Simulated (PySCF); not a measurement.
# C₂H₂N₂OS: reorganisation energies

What do calculations give for the reorganisation energies of C₂H₂N₂OS (`Oc1nncs1`)?

Programs: PySCF 2.14.0, with routines of our own; each step states its level. All values are computed. Atoms count from 0.

## (1) The system as given

8 atoms, charge 0, multiplicity 1; geometry from: GFN2-xTB.

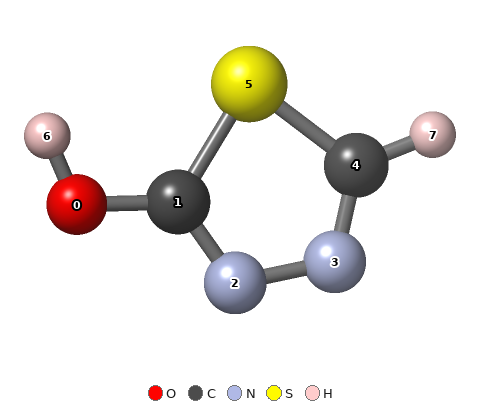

The starting geometry (oxygen red, carbon dark grey, nitrogen light blue, sulfur yellow, hydrogen pink).

## (2) Optimising the geometry at PBE0/def2-SVP

What the job is given:

```
{"job": {"xc": "PBE0", "basis": "def2-SVP", "grid": 1, "kind": "geom"}, "charge": 0, "multiplicity": 1}
O      2.113244    -0.226169     0.473371
C      0.799048    -0.213051     0.379308
N      0.089760    -1.231822     0.060191
N     -1.211637    -0.988628     0.028231
C     -1.532843     0.210998     0.318170
S     -0.177885     1.243901     0.688271
H      2.467513     0.636136     0.722962
H     -2.538143     0.578047     0.339766
```

Run with:

```sh
$ OMP_NUM_THREADS=1 python excited_run.py task.json out
```

This one command runs all jobs of the session in turn.

Output:

```text
step   0  E = -659.54124934  max force = 0.020761
step   1  E = -659.54267705  max force = 0.005375
step   2  E = -659.54267832  max force = 0.002478
step   3  E = -659.54273682  max force = 0.000646
step   4  E = -659.54273841  max force = 0.000266
optimisation converged
```

Wall time 13 s (1 thread of Arm Neoverse V1, shared host); peak memory 0.48 GiB.

Relaxation path:

```csv
step,energy from step 0 (eV),largest force component (eV/Å)
0,0.0000,1.0676
1,-0.0388,0.2764
2,-0.0389,0.1274
3,-0.0405,0.0332
4,-0.0405,0.0137
```

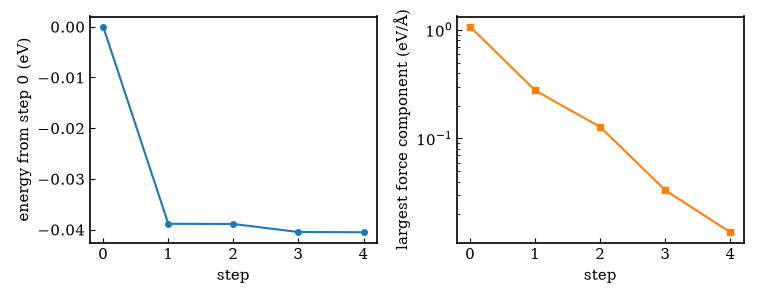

Energy and force, step by step.

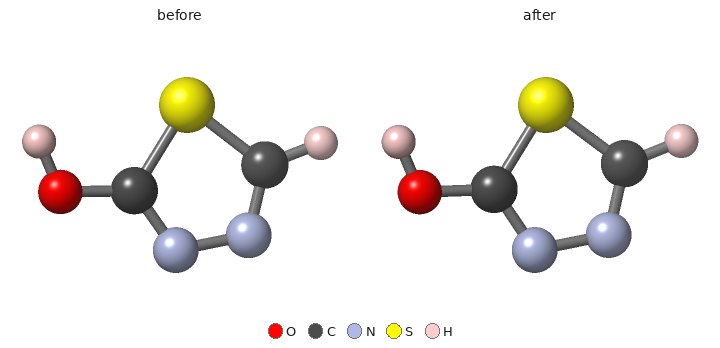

The geometry before (left) and after (right).

Distances of close pairs at the start and the end, largest changes first:

```csv
bond,before (Å),after (Å),change (Å)
C1–S5,1.781,1.753,-0.028
C4–H7,1.070,1.091,+0.021
N2–N3,1.324,1.345,+0.020
N3–C4,1.275,1.291,+0.015
C1–N2,1.282,1.293,+0.011
O0–C1,1.318,1.327,+0.009
O0–H6,0.965,0.963,-0.002
C4–S5,1.743,1.741,-0.002
```

The end geometry stands in the next job.

| at the end point | value |
| --- | --- |
| point group (found at 0.08 Å tolerance) | Cs |
| rotational constants (GHz, main isotopes) | 5.494, 3.529, 2.149 |
| dipole moment (D) | 4.63 |

## (3) Relaxation of an ion (C₂H₂N₂OS+ (doublet)): UKS PBE0/def2-SVP

What the job is given:

```
{"job": {"kind": "ionopt", "ions": [1], "xc": "PBE0", "basis": "def2-SVP", "grid": 1}, "charge": 1, "multiplicity": 2}
O      2.042301    -0.223509     0.412676
C      0.718182    -0.188643     0.337765
N      0.019993    -1.232667     0.030771
N     -1.302059    -0.987913     0.007407
C     -1.615162     0.230354     0.295960
S     -0.243014     1.246520     0.638337
H      2.397128     0.639455     0.650610
H     -2.637810     0.609672     0.326476
```

Level: UKS PBE0/def2-SVP geometry optimisation of the ion from the geometry of its parent, gas phase.

Output:

```text
step       E/Eh        max force   <S^2>
  0    -659.18621837   0.055905   0.7607
  1    -659.19225648   0.018247   0.7641
  2    -659.19550222   0.009793   0.7685
  3    -659.19580576   0.008972   0.7682
  4    -659.19629531   0.004308   0.7677
  5    -659.19649139   0.006564   0.7654
  6    -659.17572158   0.058678   0.7562
  7    -659.19441385   0.020177   0.7553
  8    -659.19689139   0.012530   0.7553
  9    -659.19719205   0.019206   0.7555
 10    -659.19443617   0.020459   0.7553
 11    -659.19691279   0.013581   0.7552
 12    -659.19768458   0.010634   0.7560
 13    -659.19802572   0.009077   0.7575
 14    -659.19796396   0.011736   0.7572
 15    -659.19848692   0.007866   0.7576
 16    -659.19884524   0.003644   0.7580
 17    -659.19896690   0.001883   0.7581
 18    -659.19900131   0.000907   0.7580
 19    -659.19900826   0.000553   0.7580
 20    -659.19901121   0.000501   0.7580
 21    -659.19901410   0.000470   0.7581
 22    -659.19901637   0.000240   0.7581
optimisation converged
```

Wall time 1.9 min (1 thread of Arm Neoverse V1, shared host); peak memory 0.54 GiB.

Key values:

```
             quantity    value
geometry moved (RMSD)  0.067 Å
                 ⟨S²⟩    0.758
```

Bonds of the start that changed most:

```
 bond  start (Å)  end (Å)
N2–N3      1.345    1.238
O0–C1      1.327    1.286
C1–N2      1.293    1.318
S5–C1      1.753    1.762
O0–H6      0.963    0.970
C4–S5      1.741    1.737
```

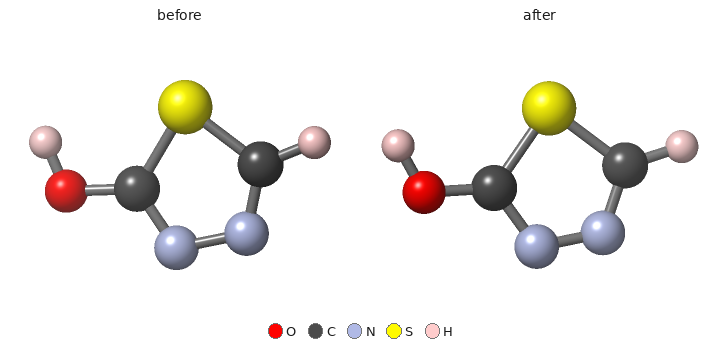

Before and after.

Mulliken spin populations:

```csv
atom,value (e)
O0,0.00
C1,0.03
N2,0.39
N3,0.51
C4,-0.02
S5,0.09
H6,0.00
H7,0.00
```

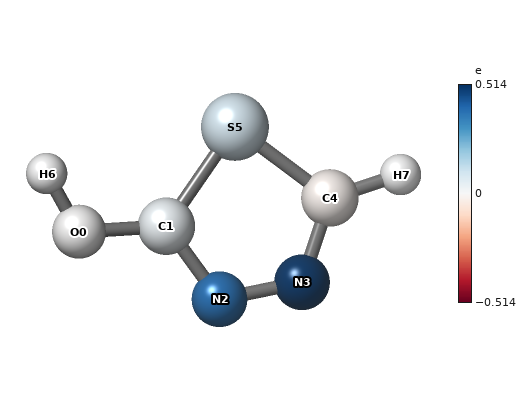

Mulliken spin populations, as colours on the atoms.

The fields below are evaluated on a grid from the run's orbitals.

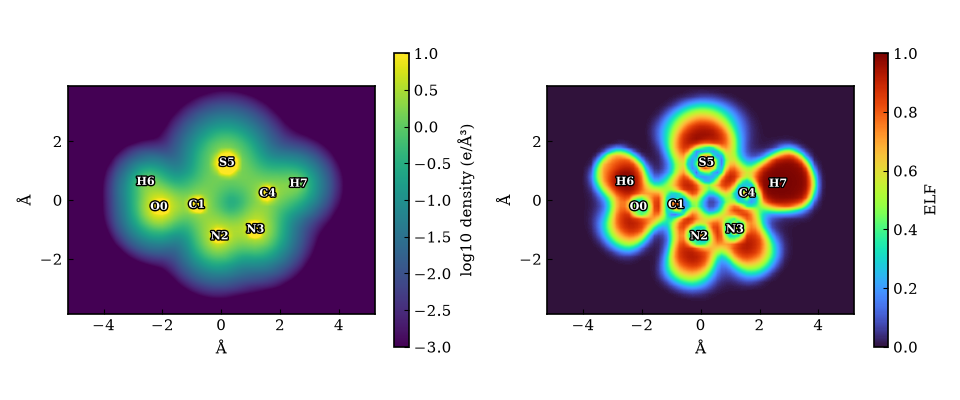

Density (left) and ELF (right) in a plane through or near 8 of the atoms.

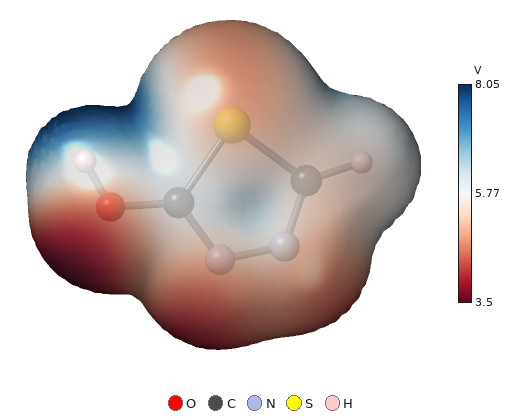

The potential that a unit positive charge feels on the 0.002 e/bohr³ surface, from 3.50 V near O0 to 8.05 V near H6.

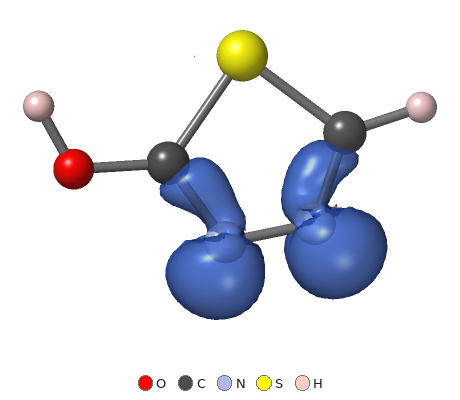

Spin density at ±0.06 e/Å³ (alpha excess blue, beta excess red).

## (4) Relaxation of an ion (C2H2N2OS− (doublet)): UKS PBE0/def2-SVP

The job, as its differences from that of step 3:

```diff
@@ -1,2 +1,2 @@
-{"job": {"kind": "ionopt", "ions": [1], "xc": "PBE0", "basis": "def2-SVP", "grid": 1}, "charge": 1, "multiplicity": 2}
+{"job": {"kind": "ionopt", "ions": [-1], "xc": "PBE0", "basis": "def2-SVP", "grid": 1}, "charge": -1, "multiplicity": 2}
 O      2.042301    -0.223509     0.412676
```

Level: UKS PBE0/def2-SVP geometry optimisation of the ion from the geometry of its parent, gas phase.

Output:

```text
step       E/Eh        max force   <S^2>
  0    -659.49167846   0.066667   0.7665
  1    -659.50459752   0.011181   0.7671
  2    -659.50621123   0.009877   0.7669
  3    -659.50724363   0.022394   0.7708
  4    -659.51009246   0.013432   0.7698
  5    -659.51149614   0.008296   0.7712
  6    -659.51276178   0.016328   0.7762
  7    -659.51464953   0.007772   0.7744
  8    -659.51650112   0.009591   0.7710
  9    -659.50612268   0.046531   0.7592
 10    -659.51743493   0.014364   0.7631
 11    -659.51800170   0.010732   0.7651
 12    -659.51841430   0.005147   0.7653
 13    -659.51859077   0.003007   0.7646
 14    -659.51862654   0.001940   0.7646
 15    -659.51865372   0.000869   0.7646
 16    -659.51866067   0.000763   0.7646
 17    -659.51866434   0.000372   0.7645
optimisation converged
```

Wall time 84 s (1 thread of Arm Neoverse V1, shared host); peak memory 0.54 GiB.

From this job:

```
             quantity    value
geometry moved (RMSD)  0.651 Å
                 ⟨S²⟩    0.764
```

Bonds of the start that changed most:

```csv
bond,start (Å),end (Å)
S5–C1,1.753,1.897
C1–N2,1.293,1.357
O0–C1,1.327,1.374
N2–N3,1.345,1.319
N3–C4,1.290,1.313
C4–S5,1.741,1.761
```

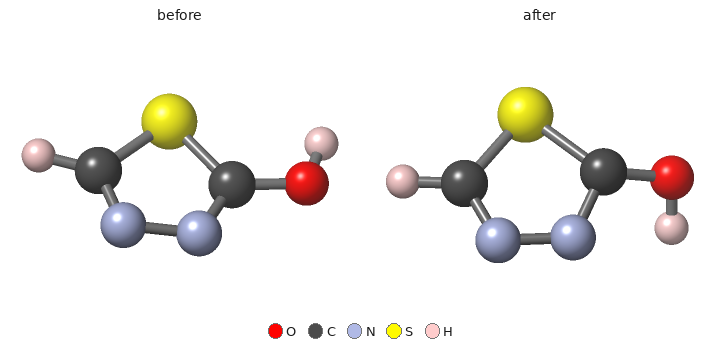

Before and after.

## (5) Reorganisation energies: UKS PBE0/def2-SVP

The job, as its differences from that of step 4:

```diff
@@ -1,2 +1,2 @@
-{"job": {"kind": "ionopt", "ions": [-1], "xc": "PBE0", "basis": "def2-SVP", "grid": 1}, "charge": -1, "multiplicity": 2}
+{"job": {"kind": "reorg", "ions": [1, -1], "xc": "PBE0", "basis": "def2-SVP", "grid": 1}, "charge": 0, "multiplicity": 1}
 O      2.042301    -0.223509     0.412676
```

With the program's defaults for keys left out, this is: UKS PBE0/def2-SVP four-point reorganisation energy, gas phase.

Output:

```text
final grid: 37040 points
cycle   1  E = -659.4574701191  dE =  1.262e+00  |g| = 6.410e-01  |ddm| = 3.483e+00
cycle   2  E = -659.3003609518  dE =  1.571e-01  |g| = 1.071e+00  |ddm| = 1.727e+00
cycle   3  E = -659.5342156692  dE = -2.339e-01  |g| = 1.863e-01  |ddm| = 1.272e+00
cycle   4  E = -659.5409131411  dE = -6.697e-03  |g| = 8.680e-02  |ddm| = 2.659e-01
cycle   5  E = -659.5427173682  dE = -1.804e-03  |g| = 9.251e-03  |ddm| = 9.864e-02
cycle   6  E = -659.5427331667  dE = -1.580e-05  |g| = 4.469e-03  |ddm| = 1.406e-02
cycle   7  E = -659.5427381648  dE = -4.998e-06  |g| = 9.545e-04  |ddm| = 5.548e-03
cycle   8  E = -659.5427383839  dE = -2.190e-07  |g| = 3.135e-04  |ddm| = 1.331e-03
cycle   9  E = -659.5427384056  dE = -2.177e-08  |g| = 1.441e-04  |ddm| = 5.490e-04
cycle  10  E = -659.5427384105  dE = -4.917e-09  |g| = 2.458e-05  |ddm| = 1.585e-04
cycle  11  E = -659.5427384107  dE = -1.648e-10  |g| = 4.064e-06  |ddm| = 3.879e-05
converged SCF energy = -659.5427384107

hole transfer: vertical 9.8366 eV, relaxation of the ion converged
  adiabatic 9.3532 eV, lambda(ion) 0.4834, lambda(parent) 0.4091, total 0.8925 eV

electron transfer: vertical -1.3888 eV, relaxation of the ion converged
  adiabatic -0.6551 eV, lambda(ion) 0.7337, lambda(parent) 0.9856, total 1.7193 eV
```

Run time: 2 s. Hardware: 1 thread of Arm Neoverse V1, shared host; peak memory 0.48 GiB.

## (6) Relaxation of an ion (C2H2N2OS+ (doublet)): UKS PBE0/def2-SVP

The job, as its differences from that of step 5:

```diff
@@ -1,2 +1,2 @@
-{"job": {"kind": "reorg", "ions": [1, -1], "xc": "PBE0", "basis": "def2-SVP", "grid": 1}, "charge": 0, "multiplicity": 1}
+{"job": {"kind": "ionopt", "ions": [1], "xc": "PBE0", "basis": "def2-SVP", "grid": 1}, "charge": 1, "multiplicity": 2}
 O      2.042301    -0.223509     0.412676
```

Method: UKS PBE0/def2-SVP geometry optimisation of the ion from the geometry of its parent, gas phase.

Output:

```text
step       E/Eh        max force   <S^2>
  0    -659.18621837   0.055905   0.7607
  1    -659.19225648   0.018247   0.7641
  2    -659.19550222   0.009793   0.7685
  3    -659.19580576   0.008972   0.7682
  4    -659.19629531   0.004308   0.7677
  5    -659.19649139   0.006564   0.7654
  6    -659.17572158   0.058678   0.7562
  7    -659.19441385   0.020177   0.7553
  8    -659.19689139   0.012530   0.7553
  9    -659.19719205   0.019206   0.7555
 10    -659.19443617   0.020459   0.7553
 11    -659.19691279   0.013581   0.7552
 12    -659.19768458   0.010634   0.7560
 13    -659.19802572   0.009077   0.7575
 14    -659.19796396   0.011736   0.7572
 15    -659.19848692   0.007866   0.7576
 16    -659.19884524   0.003644   0.7580
 17    -659.19896690   0.001883   0.7581
 18    -659.19900131   0.000907   0.7580
 19    -659.19900826   0.000553   0.7580
 20    -659.19901121   0.000501   0.7580
 21    -659.19901410   0.000470   0.7581
 22    -659.19901637   0.000240   0.7581
optimisation converged
```

It took 1.9 min on 1 thread of Arm Neoverse V1, shared host; peak memory 0.54 GiB.

Key values:

```
             quantity    value
geometry moved (RMSD)  0.067 Å
                 ⟨S²⟩    0.758
```

Bonds of the start that changed most:

| bond | start (Å) | end (Å) |
| --- | --- | --- |
| N2–N3 | 1.345 | 1.238 |
| O0–C1 | 1.327 | 1.286 |
| C1–N2 | 1.293 | 1.318 |
| S5–C1 | 1.753 | 1.762 |
| O0–H6 | 0.963 | 0.970 |
| C4–S5 | 1.741 | 1.737 |

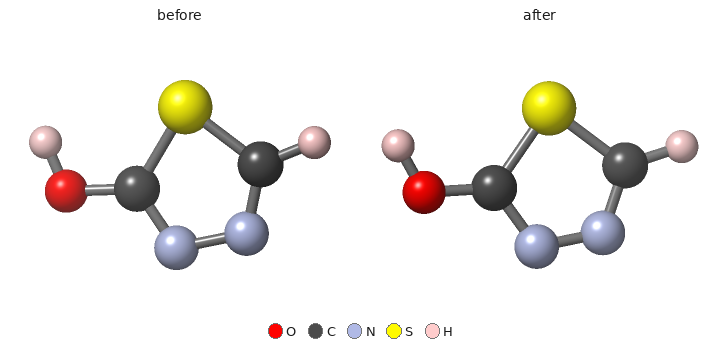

Before and after.

## (7) Reorganisation energies: UKS PBE0/def2-SVP

The job, as its differences from that of step 6:

```diff
@@ -1,2 +1,2 @@
-{"job": {"kind": "ionopt", "ions": [1], "xc": "PBE0", "basis": "def2-SVP", "grid": 1}, "charge": 1, "multiplicity": 2}
+{"job": {"kind": "reorg", "ions": [1], "xc": "PBE0", "basis": "def2-SVP", "grid": 1}, "charge": 0, "multiplicity": 1}
 O      2.042301    -0.223509     0.412676
```

Level: UKS PBE0/def2-SVP four-point reorganisation energy, gas phase.

Output:

```text
final grid: 37040 points
cycle   1  E = -659.4574701191  dE =  1.262e+00  |g| = 6.410e-01  |ddm| = 3.483e+00
cycle   2  E = -659.3003609518  dE =  1.571e-01  |g| = 1.071e+00  |ddm| = 1.727e+00
cycle   3  E = -659.5342156692  dE = -2.339e-01  |g| = 1.863e-01  |ddm| = 1.272e+00
cycle   4  E = -659.5409131411  dE = -6.697e-03  |g| = 8.680e-02  |ddm| = 2.659e-01
cycle   5  E = -659.5427173682  dE = -1.804e-03  |g| = 9.251e-03  |ddm| = 9.864e-02
cycle   6  E = -659.5427331667  dE = -1.580e-05  |g| = 4.469e-03  |ddm| = 1.406e-02
cycle   7  E = -659.5427381648  dE = -4.998e-06  |g| = 9.545e-04  |ddm| = 5.548e-03
cycle   8  E = -659.5427383839  dE = -2.190e-07  |g| = 3.135e-04  |ddm| = 1.331e-03
cycle   9  E = -659.5427384056  dE = -2.177e-08  |g| = 1.441e-04  |ddm| = 5.490e-04
cycle  10  E = -659.5427384105  dE = -4.917e-09  |g| = 2.458e-05  |ddm| = 1.585e-04
cycle  11  E = -659.5427384107  dE = -1.648e-10  |g| = 4.064e-06  |ddm| = 3.879e-05
converged SCF energy = -659.5427384107

hole transfer: vertical 9.8366 eV, relaxation of the ion converged
  adiabatic 9.3532 eV, lambda(ion) 0.4834, lambda(parent) 0.4091, total 0.8925 eV
```

Wall time 1.7 s (1 thread of Arm Neoverse V1, shared host); peak memory 0.48 GiB.

## (8) What came out

| quantity | value |
| --- | --- |
| point group | Cs |
| rotational constants (main isotopes) | 5.49, 3.53, 2.15 GHz |
| geometry moved (RMSD) (step 3, UKS PBE0/def2-SVP) | 0.067 Å |
| geometry moved (RMSD) (step 4, UKS PBE0/def2-SVP) | 0.651 Å |
| hole reorganisation energy (step 5, UKS PBE0/def2-SVP) | 0.8925 eV |
| electron reorganisation energy (step 5, UKS PBE0/def2-SVP) | 1.7193 eV (the anion is unbound at the neutral's geometry) |
| geometry moved (RMSD) (step 6, UKS PBE0/def2-SVP) | 0.067 Å |
| hole reorganisation energy (step 7, UKS PBE0/def2-SVP) | 0.8925 eV |

**Reading.** Over 4 steps the energy fell by 0.041 eV; of the bonded pairs, C1–S5 changed most, 1.781 to 1.753 Å. No frequency check was run at this level, so the end point may be a saddle. In steps 3, 6 (relaxation of an ion), among the bonds N2–N3 changes most, from 1.345 to 1.238 Å. The extra electron is unbound or barely bound here, so the anion's values hang on the basis. In step 4 (relaxation of an ion), among the bonds S5–C1 changes most, from 1.753 to 1.897 Å. The atoms move far more than that, so angles or torsions carry the main change.
